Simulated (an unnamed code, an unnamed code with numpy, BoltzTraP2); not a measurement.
## InGaP2 (invented, CuAu-ordered zincblende type): |S| of holes against n = N_ionised, fitted and tested on a withheld row

System: InGaP2 (invented, CuAu-ordered zincblende type), 1 Ga, 1 In and 2 P in the cell, space group P-4m2. Cell as run: a = 4.042, b = 4.042, c = 5.766 Å, angles 90.0, 90.0, 90.0°, 4 atoms. From the study “InGaP2 (invented, CuAu-ordered zincblende type): polar coupling, polarons and model mobilities”.

Method: DFT PBE, scalar-relativistic, plane waves, PAW (unnamed code). Settings shared by all rows: cutoff 420 eV. The relaxation-time mobilities include in-scattering, computed again from the inputs after a first pass without it. The continuum model cannot tell whether a carrier traps itself on a few atoms, as holes do in many halides and oxides. Two models stand side by side: the polaron model dresses the carrier and counts polar modes alone, while the relaxation-time model keeps the bare mass and adds acoustic and impurity scattering, so their mobilities need not agree. Hellwarth's formula also reads low where kT is well under the phonon energy, by about 3kT/2ħω. These are closed-form models on parabolic, isotropic bands, good for trends.

Parabolic valleys; elastic rates added, polar scattering with in-scattering (Rode's ladder).

The table, with one value held back:

```tsv
n = N_ionised (cm⁻³)	|S| of holes (μV/K)
1.000e15	1047
1.000e16	?
1.000e17	660
1.000e18	484
1.000e19	311
1.000e20	139
```

**Question.** Choose a law, fit it, and give the withheld |S| of holes (n = N_ionised = 1.000e16 cm⁻³).

**Law.** For a non-degenerate semiconductor the Seebeck coefficient moves by (k/e) ln 10 = 198 μV/K for each decade of carriers, a straight line in log10 n. Only rows with |S| over 200 μV/K (a picked bound, near the onset of degeneracy) and past any maximum of |S| are used. In symbols, S = c0 + c1 log10 n, with |S| of holes in μV/K.

**Fit.** Least squares on 4 rows: the means are 17.25 for log10 n and 625.5 for the value; the sums about the means are Sxx = 8.75 and Sxy = -1613.5. So c1 = Sxy/Sxx = -184.4 and c0 = 625.5 − c1 × 17.25 = 3806.4.

```tsv
n = N_ionised (cm⁻³)	log10 n	computed	fit	computed − fit
1.000e15	15	1047	1040.4	6.6
1.000e17	17	660	671.6	-11.6
1.000e18	18	484	487.2	-3.2
1.000e19	19	311	302.8	8.2
```

The slope is -184 μV/K a decade, 93 % of the non-degenerate 198.

**Prediction.** At n = N_ionised = 1.000e16 cm⁻³, log10 n = 16, so the law predicts 856.0 μV/K. The computed value is 851 μV/K, 5.0 below the prediction (0.6 % of it). The row lies between fitted rows, so this is an interpolation. The miss is smaller than the rms residual of the fit, 8.0.

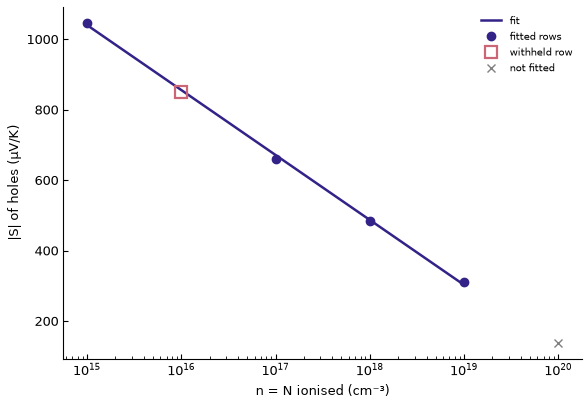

The rows, the fitted law and the withheld row.

Measured cost of this study's runs, whether or not they are used above (PBE, InGaP2, 4 atoms), all on 2 threads of Arm Neoverse V2, shared host:

| program | run | k-mesh | cutoff | dense mesh | runs | wall time |
| --- | --- | --- | --- | --- | --- | --- |
| unnamed code | SCF | 4×4×4 | 420 eV | – | 1 | 1.8 s |
| unnamed code | cell relaxation | 6×6×4 | 420 eV | – | 1 | 13 s |
| unnamed code | cell relaxation | 8×8×6 | 420 eV | – | 2 | 16 to 27 s each |
| unnamed code | SCF, dense-mesh levels and bands, from a saved state | 8×8×6 | 420 eV | 14×14×10 | 1 | 31 s |
| unnamed code | SCF and states at listed k-points, from a saved state | 8×8×6 | 420 eV | – | 3 | 8.7 to 28 s each |
| BoltzTraP2 | BoltzTraP2 interpolation and integration | – | – | 14×14×10 | 1 | 4.7 s |
| unnamed code | relaxation of atoms and states at listed k-points | 6×6×4 | 420 eV | – | 6 | 8 to 26 s each |
| unnamed code | SCF | 6×6×4 | 420 eV | – | 1 | 6.6 s |
| unnamed code | DFPT phonons | 8×8×6 | 420 eV | – | 1 | 4.8 min |

[Launcher and loader lines and one remark on files are left out of these logs.]

[Logs are printed without paths, hosts, clocks, repeated set-up lines and the standing remarks that a program may print on its own settings, such as how far it seeks lower states.]

[Hosts, paths, dates, database ids (printed as entryN), source tags and the programs' standing remarks are cut or masked in the printed files.]
